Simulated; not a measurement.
# Electron bands of P

Two layers of P, with a = 3.270 Å in the plane. The plot shows bands computed with PBE (a plane-wave cutoff of 420 eV and 6 × 6 × 1 k-points). Dots are the computed points. Zero is the top of the valence band.

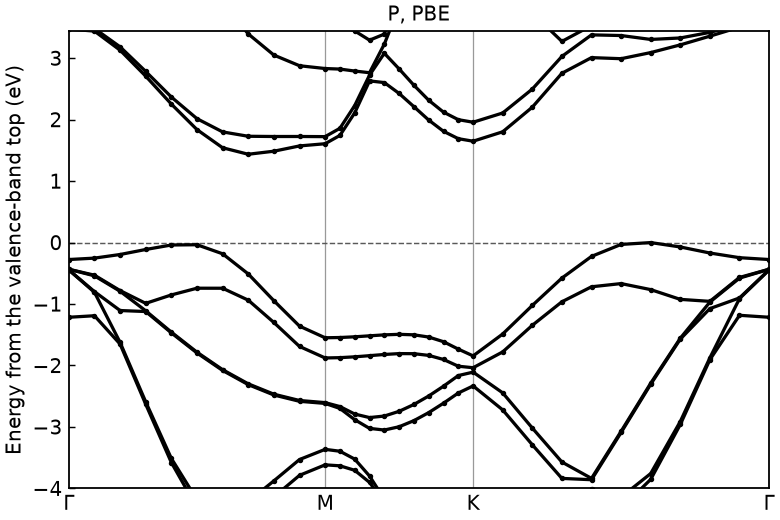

Along this path the valence-band top lies between Γ and K (about 40 % of the way from Γ) and the conduction-band bottom between M and Γ (about 30 % of the way from M). That makes an indirect gap of 1.44 eV. Vertical transitions start at 1.73 eV, between M and Γ (about 40 % of the way from M). PBE as a rule gives too small a gap, so the measured one is probably larger.

Cost of the run (SCF and bands, PBE, P, 4 atoms, k-mesh 6×6×1, cutoff 420 eV): 1.9 s of wall time on 1 × NVIDIA GB200 (shared by up to 2 runs) with 32 threads of Arm Neoverse V2, shared host.
